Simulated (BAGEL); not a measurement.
**SiHF3 (SMILES F[SiH](F)F): levels of theory compared**

Wanted: a comparison of 6 runs (HF/STO-3G, HF/3-21G, HF/cc-pVTZ, B3LYP/6-31G*, PBE0/def2-SVP, RI-MP2/ANO-RCC-VDZP) of SiHF3. 

Program for the calculation: BAGEL 1.2.2.

6 further runs of the same task are left out: 1 that didn't finish, 5 set aside as unsound or not needed.

### 1 Starting point

SiHF3 has 5 atoms, charge 0, and is taken as a singlet. As SMILES, `F[SiH](F)F`. The coordinates come from a PBE0-D4/def2-TZVP relaxation.

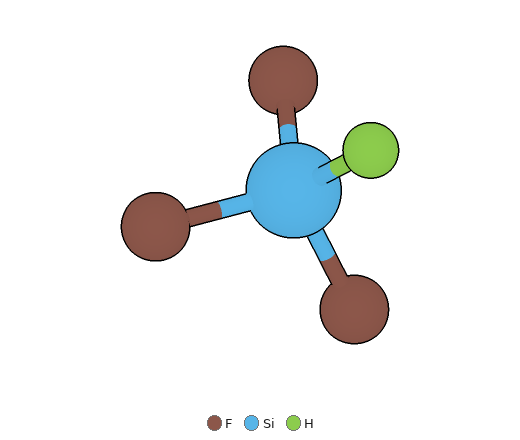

Viewed from a chosen angle; fluorine brown, silicon blue, hydrogen green.

### 2 A single-point energy at HF/STO-3G (run 1)

The input, input.json:

```json
{ "bagel": [

{
  "title": "molecule",
  "basis": "sto-3g",
  "df_basis": "qzvpp-jkfit",
  "angstrom": "true",
  "geometry": [
    { "atom": "F", "xyz": [      -0.447100,      -0.082200,       1.491300 ] },
    { "atom": "Si", "xyz": [       0.040700,       0.001700,      -0.001800 ] },
    { "atom": "F", "xyz": [      -0.597100,       1.281400,      -0.657200 ] },
    { "atom": "F", "xyz": [      -0.495900,      -1.263300,      -0.767200 ] },
    { "atom": "H", "xyz": [       1.499400,       0.062400,      -0.065100 ] }
  ]
},

{
  "title": "hf",
  "df": "false"
},

{
  "title": "print",
  "file": "orbitals.molden",
  "orbitals": "true"
}

]}
```

Run with:

```bash
$ BAGEL_NUM_THREADS=1 BAGEL input.json > input.out
```

Log:

```text
* using 1 threads per process

  ===============================================================
  ===============================================================

  *** Geometry ***

  { "atom" : "F", "xyz" : [     -0.844897,     -0.155335,      2.818149 ] },
  { "atom" : "Si", "xyz" : [      0.076912,      0.003213,     -0.003402 ] },
  { "atom" : "F", "xyz" : [     -1.128355,      2.421495,     -1.241928 ] },
  { "atom" : "F", "xyz" : [     -0.937115,     -2.387291,     -1.449798 ] },
  { "atom" : "H", "xyz" : [      2.833455,      0.117919,     -0.123021 ] },

  Number of auxiliary basis functions:      377

  Since a DF basis is specified, we compute 2- and 3-index integrals:
    o Being stored without compression. Storage requirement is 0.002 GB

  Number of basis functions:       25
  Number of electrons      :       42

    * METHOD: MOLECULE                             0.09

  *** RHF ***

  === Nuclear Repulsion ===
   188.4078504027

      * DIIS with orbital gradients will be used.

  === RHF iteration (sto-3g) ===
      0       -580.21996786          0.02740587           0.02
      1       -580.35174369          0.00393843           0.02
      2       -580.35612452          0.00088573           0.02
      3       -580.35636645          0.00015458           0.02
      4       -580.35637824          0.00003363           0.02
      5       -580.35637882          0.00000463           0.02
      6       -580.35637883          0.00000131           0.02
      7       -580.35637884          0.00000028           0.02
      8       -580.35637884          0.00000005           0.02
      9       -580.35637884          0.00000001           0.02
    * SCF iteration converged.

    * Permanent dipole moment:
           (   -0.424106,    -0.017671,     0.018541) a.u.

    * METHOD: HF                                   0.28

    * METHOD: PRINT                                0.00

  ===============================================================
```

Wall time 0.5 s (1 thread of Arm Neoverse V1, shared host); peak memory 0.081 GiB.

### 3 A single-point energy at HF/3-21G (run 2)

The input, job.json:

```json
{ "bagel": [

{
  "title": "molecule",
  "basis": "3-21g",
  "df_basis": "qzvpp-jkfit",
  "geometry": [
    { "atom": "F", "xyz": [ -0.84489655, -0.15533549,  2.81814857 ] },
    { "atom": "Si", "xyz": [  0.07691185,  0.00321253, -0.00340151 ] },
    { "atom": "F", "xyz": [ -1.12835547,  2.42149506, -1.24192801 ] },
    { "atom": "F", "xyz": [ -0.93711519, -2.38729101, -1.44979788 ] },
    { "atom": "H", "xyz": [  2.83345535,  0.11791891, -0.12302117 ] }
  ]
},
{
  "title": "hf",
  "df": "false"
},
{
  "title": "print",
  "file": "orbitals.molden",
  "orbitals": "true"
}

]}
```

Run with:

```bash
$ BAGEL_NUM_THREADS=1 BAGEL job.json > job.out
```

Log:

```text
* using 1 threads per process

  ===============================================================
  ===============================================================

  *** Geometry ***

  { "atom" : "F", "xyz" : [     -0.844897,     -0.155335,      2.818149 ] },
  { "atom" : "Si", "xyz" : [      0.076912,      0.003213,     -0.003402 ] },
  { "atom" : "F", "xyz" : [     -1.128355,      2.421495,     -1.241928 ] },
  { "atom" : "F", "xyz" : [     -0.937115,     -2.387291,     -1.449798 ] },
  { "atom" : "H", "xyz" : [      2.833455,      0.117919,     -0.123021 ] },

  Number of auxiliary basis functions:      377

  Since a DF basis is specified, we compute 2- and 3-index integrals:
    o Being stored without compression. Storage requirement is 0.005 GB

  Number of basis functions:       42
  Number of electrons      :       42

    * METHOD: MOLECULE                             0.09

  *** RHF ***

  === Nuclear Repulsion ===
   188.4078505028

      * DIIS with orbital gradients will be used.

  === RHF iteration (3-21g) ===
      0       -584.29508121          0.04868624           0.03
      1       -584.80722154          0.02081424           0.03
      2       -584.86888451          0.00431671           0.03
      3       -584.87321111          0.00046149           0.03
      4       -584.87328558          0.00012985           0.03
      5       -584.87328917          0.00004877           0.03
      6       -584.87328974          0.00001042           0.03
      7       -584.87328978          0.00000159           0.03
      8       -584.87328978          0.00000053           0.02
      9       -584.87328978          0.00000015           0.02
     10       -584.87328978          0.00000003           0.02
     11       -584.87328978          0.00000001           0.02
    * SCF iteration converged.

    * Permanent dipole moment:
           (   -0.769740,    -0.032063,     0.033599) a.u.

    * METHOD: HF                                   0.37

    * METHOD: PRINT                                0.01

  ===============================================================
```

Run time: 0.58 s. Hardware: 1 thread of Arm Neoverse V1, shared host; peak memory 0.081 GiB.

Runs 3 to 5 aren't shown in full; the table further down has their settings and results.

### 4 The energy at RI-MP2/ANO-RCC-VDZP (DKH2, density fitting with svp-jkfit, cc-pvdz-ri for correlation) (run 6)

The input, input.json:

```json
{ "bagel" : [

{
  "title" : "molecule",
  "basis" : "ano-rcc-vdzp.json",
  "df_basis" : "svp-jkfit",
  "dkh" : "true",
  "geometry" : [
    { "atom" : "F", "xyz" : [    -0.84489655,    -0.15533549,     2.81814857 ] },
    { "atom" : "Si", "xyz" : [     0.07691185,     0.00321253,    -0.00340151 ] },
    { "atom" : "F", "xyz" : [    -1.12835547,     2.42149506,    -1.24192801 ] },
    { "atom" : "F", "xyz" : [    -0.93711519,    -2.38729101,    -1.44979788 ] },
    { "atom" : "H", "xyz" : [     2.83345535,     0.11791891,    -0.12302117 ] }
  ]
},

{ "title" : "hf" },

{ "title" : "mp2", "ncore" : 8, "aux_basis" : "cc-pvdz-ri" }

]}
```

The basis set ANO-RCC-VDZP is read from a file made from the Basis Set Exchange's data (not shown).

Run with:

```bash
$ BAGEL_NUM_THREADS=1 BAGEL input.json > input.out
```

Log:

```text
* using 1 threads per process

  ===============================================================
  ===============================================================

  *** Geometry ***

  { "atom" : "F", "xyz" : [     -0.844897,     -0.155335,      2.818149 ] },
  { "atom" : "Si", "xyz" : [      0.076912,      0.003213,     -0.003402 ] },
  { "atom" : "F", "xyz" : [     -1.128355,      2.421495,     -1.241928 ] },
  { "atom" : "F", "xyz" : [     -0.937115,     -2.387291,     -1.449798 ] },
  { "atom" : "H", "xyz" : [      2.833455,      0.117919,     -0.123021 ] },

  Number of auxiliary basis functions:      377

  Since a DF basis is specified, we compute 2- and 3-index integrals:
    o Being stored without compression. Storage requirement is 0.013 GB

  Number of basis functions:       65
  Number of electrons      :       42

    * METHOD: MOLECULE                             0.25

  *** RHF ***

  === Nuclear Repulsion ===
   188.4078505028

      * DIIS with orbital gradients will be used.

  === RHF iteration (ano-rcc-vdzp.json) ===
      0       -588.64242489          0.03541517           0.03
      1       -588.84773113          0.02477268           0.03
      2       -589.00607083          0.00134383           0.03
      3       -589.00694729          0.00019815           0.03
      4       -589.00696567          0.00005061           0.03
      5       -589.00696735          0.00001045           0.03
      6       -589.00696743          0.00000225           0.03
      7       -589.00696743          0.00000039           0.03
      8       -589.00696743          0.00000017           0.03
      9       -589.00696743          0.00000003           0.03
     10       -589.00696743          0.00000001           0.03
     11       -589.00696743          0.00000000           0.03
    * SCF iteration converged.

    * Permanent dipole moment:
           (   -0.699375,    -0.029137,     0.030614) a.u.

    * METHOD: HF                                   0.72

  *** RHF ***

  === Nuclear Repulsion ===
   188.4078505028

      * DIIS with orbital gradients will be used.

  === RHF iteration (ano-rcc-vdzp.json) ===
      0       -589.00696743          0.00000000           0.03
    * SCF iteration converged.

    * Permanent dipole moment:
           (   -0.699374,    -0.029137,     0.030614) a.u.

  === DF-MP2 calculation ===

    * freezing 8 orbitals
  Number of auxiliary basis functions:      258

  Since a DF basis is specified, we compute 2- and 3-index integrals:
    o Being stored without compression. Storage requirement is 0.009 GB

  Number of basis functions:       65
  Number of electrons      :       42

    * 3-index integral transformation done
    * assembly done

      MP2 correlation energy:   -0.6716997974      0.14

      MP2 total energy:       -589.6786672291

    * METHOD: MP2                                  0.48

  ===============================================================
```

Wall time 1.6 s (1 thread of Arm Neoverse V1, shared host); peak memory 0.083 GiB.

### 5 Overview of the runs

```csv
run,level,integral approximation,task,energy (Eh),dipole moment (D),HOMO energy (eV),LUMO energy (eV),wall time
1,HF/STO-3G,none,energy,-580.356379,1.08,-10.89,12.69,0.5 s
2,HF/3-21G,none,energy,-584.873290,1.96,-15.29,5.74,0.58 s
3,HF/cc-pVTZ (density fitting with qzvpp-jkfit),qzvpp-jkfit,energy,-588.175747,1.47,-15.29,4.52,1.4 s
4,"B3LYP/6-31G* (density fitting with qzvpp-jkfit, spherical functions)",qzvpp-jkfit,gradient,-589.795412,1.26,–,–,5.1 s
5,PBE0/def2-SVP (density fitting with qzvpp-jkfit),qzvpp-jkfit,energy,-589.064375,1.31,-11.09,1.75,2.9 s
6,"RI-MP2/ANO-RCC-VDZP (DKH2, density fitting with svp-jkfit, cc-pvdz-ri for correlation)",svp-jkfit,energy,-589.678667,–,–,–,1.6 s
```

### 6 Outcome

```
                                          quantity          value
                               run 6: total energy  -589.67867 Eh
run 6: correlation energy (8 core orbitals frozen)     -671.7 mEh
```

In words: Over runs 1, 2, 3, 4, 5 the dipole moment (its size) runs from 1.08 D (HF/STO-3G) to 1.96 D (HF/3-21G). Over runs 1, 2, 3, 5 the HOMO–LUMO gap runs from 12.84 eV (PBE0/def2-SVP) to 23.58 eV (HF/STO-3G). The two ends differ in method and basis. Totals of different functionals can't be ranked against each other. Some runs of one species differ in core potentials or relativity; totals across that change don't compare. In run 1 the basis is minimal, so the values are rough. All runs together took 12 s, the longest 5.1 s.
